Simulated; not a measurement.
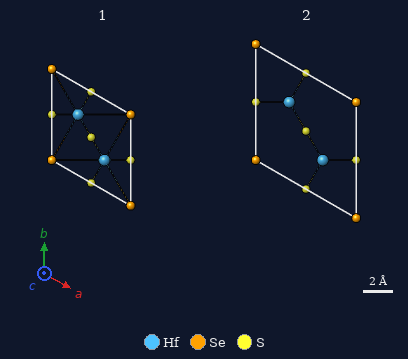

Two geometries of a crystal of Hf2SeS3 (a generated structure, set up in P6/mmm) (coarse preliminary run), drawn at one scale. One is the start of a relaxation, the other its converged end. A ball-and-stick model of the cell of the calculation, seen along the c axis.

The calculation used an electronic-structure code, DFT PBE, scalar-relativistic, plane waves, PAW. Set-up: plane-wave cutoff 420 eV; k-point mesh 3 × 3 × 4; occupations gaussian; smearing width 0.1 eV; no spin polarisation; cell and atoms relaxed; force threshold 0.04 eV/Å; at most 70 steps.

Which of the two is the end point?

Answer. Structure 2 is the relaxed one. After 10 accepted moves (12 points after the start) the energy has fallen by 23.799 eV per cell of the calculation. All forces vanish by symmetry, so only the cell relaxes. Pressure: 81.91 GPa at the start and −0.03 GPa at the end. The SCF was repeated twice at an unchanged geometry on a basis and grid sized afresh for the cell, which shifted the energy by 0.299 eV per cell of the calculation at most. No atom moves by more than 0.005 Å relative to the cell. The drawn cell changes as follows: a = b 6.428 → 8.182 Å (+27.3 %), c 4.075 → 3.437 Å (−15.7 %); the volume changes by +36.7 %. Among the contacts that change: Hf–Se 4.234 → 5.027 Å, Hf–Hf 4.075 → 3.437 Å, Hf–S 1.856 → 2.362 Å. The space group stays P6/mmm (No. 191). The run took 71 s on 1 thread of AMD EPYC 7R43 64-Core Processor (Zen 3) (shared host), peak memory 0.57 GiB.

Limits of the set-up: the k-point mesh may be coarse for a cell with partly filled bands.
